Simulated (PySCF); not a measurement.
# C₅H₁₀OS₂Si: what the fields show

The calculation's input:

```
{"job": {"kind": "nmr", "xc": "PBE0", "basis": "pcSseg-1"}, "charge": 0, "multiplicity": 1}
C      4.508236    -0.023775    -0.687793
S      3.012267    -0.581606    -1.559041
C      1.797118    -0.144875    -0.383605
C      0.489709    -0.306140    -0.563946
Si    -0.748734     0.195364     0.729505
O     -2.036239    -0.796596     0.620743
C     -3.301269    -0.212778     0.722028
C     -3.331627     1.112029    -0.024676
S     -1.815889     2.042128     0.379415
H      4.451516     1.048528    -0.525532
H      5.351971    -0.259190    -1.328070
H      4.598148    -0.553845     0.255664
H      2.199016     0.272061     0.526244
H      0.148341    -0.730071    -1.498953
H     -0.235276     0.270387     2.092381
H     -4.028318    -0.911285     0.297275
H     -3.539789    -0.049400     1.779294
H     -4.188324     1.715674     0.264389
H     -3.340663     0.952967    -1.102783
```

Launched as:

```sh
OMP_NUM_THREADS=1 python probes_run.py task.json out
```

Geometry: GFN2-xTB.

The calculation used PySCF 2.14.0, PBE0/pcSseg-1, SCF density, gas phase, non-relativistic.

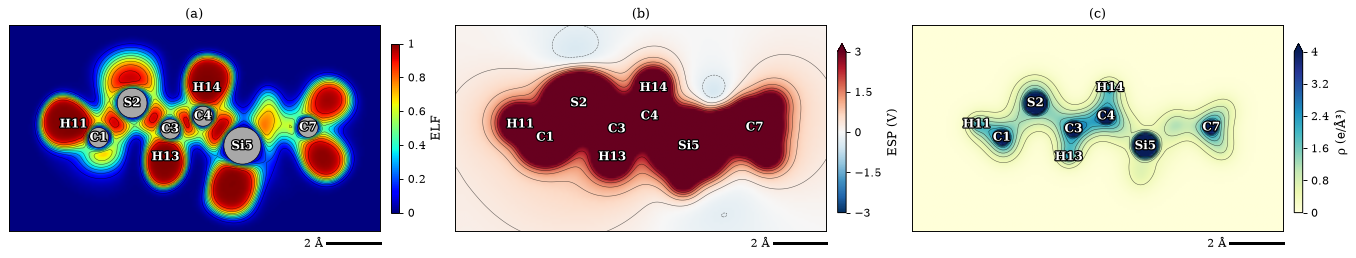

Figure 1. (a) ELF; (b) molecular electrostatic potential; (c) electron density on the plane of atoms S2, C1 and H11. Grey discs cover the atomic cores in the ELF map.

**What do the fields say about this system?**

- The section cuts through C, S, Si and H sites.
- C–C (1.33 Å): ρ is about 2.3 e/Å³ halfway; the ELF peaks at about 0.95 between the atoms: a short, multiple covalent bond.
- C–S (1.75 Å): ρ is about 1.4 e/Å³ halfway; the ELF peaks at about 0.95 between the atoms: a covalent bond.
- C–Si (1.86 Å): the density is about 0.97 e/Å³ at the midpoint; the ELF peaks at about 0.95 between the atoms: a shared electron pair.
- C–H (1.08 Å): ρ is about 2 e/Å³ halfway; the ELF climbs to about 1 towards the hydrogen, as it does in any bond to H (an ordinary covalent bond to hydrogen).
- The ELF also peaks beside S2, away from the bonds: lone-pair regions.
- In this plane, outside the dense part of the molecule, the potential is most negative (−0.5 V) near O6, which lies off the plane.

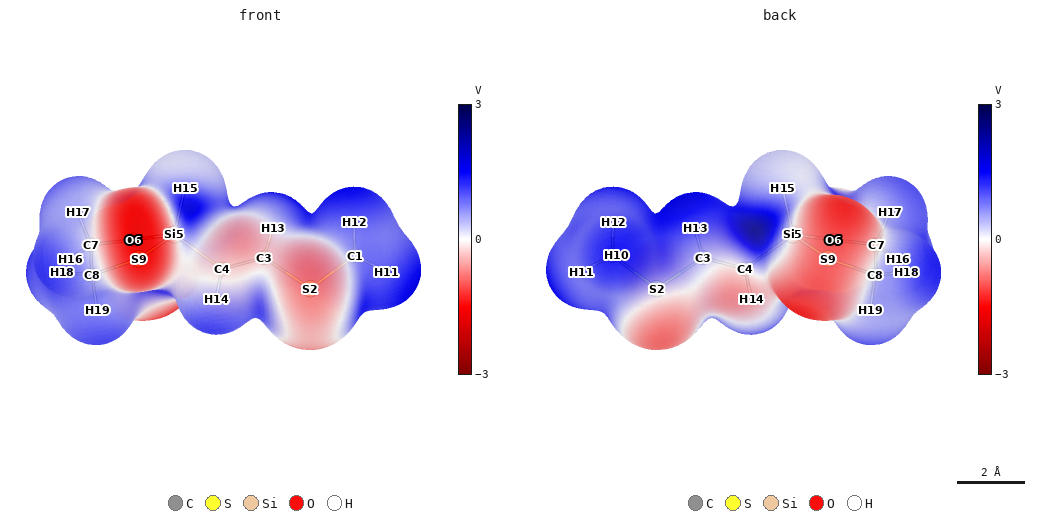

Figure 2. The electrostatic potential painted on the density surface at 0.004 e/bohr³, seen from the front and from behind; the colour scale runs from red (negative) to blue (positive).

**Where is the surface potential most negative and most positive?**

The most negative region (about −1.6 V, or −37 kcal/mol for a unit charge) lies over O6, the most positive (about +2.2 V, or +51 kcal/mol for a unit charge) over Si5. O6 is a likely acceptor of a hydrogen bond.

**What dipole moment does the calculation give?**

Its dipole moment is 1.22 D.

The PBE0/pcSseg-1 NMR shielding run behind this (19 atoms in its input) took 1.8 min (wall time) on one thread of Arm Neoverse N1, with a peak memory of 1 GiB. The host was shared, so the time is rough.
